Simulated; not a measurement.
System: ZrSeS (1T monolayer (Janus)).

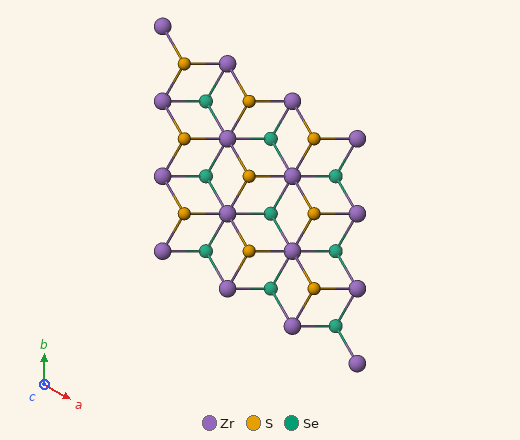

The structure (zirconium purple, sulfur orange, selenium teal). 3×3×1 cells are drawn. Some periodic images of atoms are drawn too.

The cell holds 3 atoms: 1 Zr, 1 S and 1 Se. Cell: a = 3.748 Å, b = 3.748 Å, c = 29.200 Å, α = 90.0°, β = 90.0°, γ = 120.0°. Vacuum lies along c.

```
Zr S Se
1.0
     3.74779    0.00000    0.00000
    -1.87389    3.24568    0.00000
     0.00000    0.00000   29.20000
Zr S Se
1 1 1
Direct
  0.00000 0.00000 0.50427
  0.33333 0.66667 0.55168
  0.66667 0.33333 0.44832
```

The structure was relaxed with PBE. The runs that relaxed it are not among those shown.

Gaps computed with an electronic-structure code without a self-energy: PBE 0.75 eV and r2SCAN 1.07 eV.

Question: What gap should G0W0 on PBE give (6×6×1 mesh, 688 empty bands, screening to 90 eV, PAW set soft_1 files)?

About 1.72 eV: on its mesh the run moves the gap from 0.75 eV by +0.97 eV. Among the scalar-relativistic levels given, r2SCAN is nearest (−0.65 eV). Bands and cutoff are finite, so the gap is not at the basis limit. The miss can reach some tenths of an eV and take either sign; the mesh is an error of its own. The mesh in the plane is coarse for a sheet; gap and any exciton binding can still move on denser ones. The many-body steps are scalar-relativistic: spin-orbit coupling is not in them.

Run times and hardware (ZrSeS, 3 atoms), all on 4 threads of Arm Neoverse V1, shared host:

| run | level | k-mesh | cutoff | empty bands | screening cutoff | frequencies | wall time |
| --- | --- | --- | --- | --- | --- | --- | --- |
| SCF and bands | PBE | 6×6×1 | 420 eV | – | – | – | 5.2 s |
| G0W0 | PBE | 6×6×1 | 420 eV | 688 | 90 eV | contour deformation | 11 min |
| SCF and bands | r2SCAN | 9×9×1 | 500 eV | – | – | – | 11 s |

[Paths, hosts, dates, memory and timing lines, banners, echoed tables and standing remarks are left out of the program output.]

[Logs are printed without paths, hosts, clocks, repeated set-up lines and the standing remarks that a program may print on its own settings, such as how far it seeks lower states.]

[Runs of the session that timed out or met a known fault of the program may be left out.]

[Cells called generated may have been cut or substituted from an entry of the Crystallography Open Database or the Materials Project.]

[Hosts, paths, dates, database ids (printed as entryN), source tags and the programs' standing remarks are cut or masked in the printed files.]
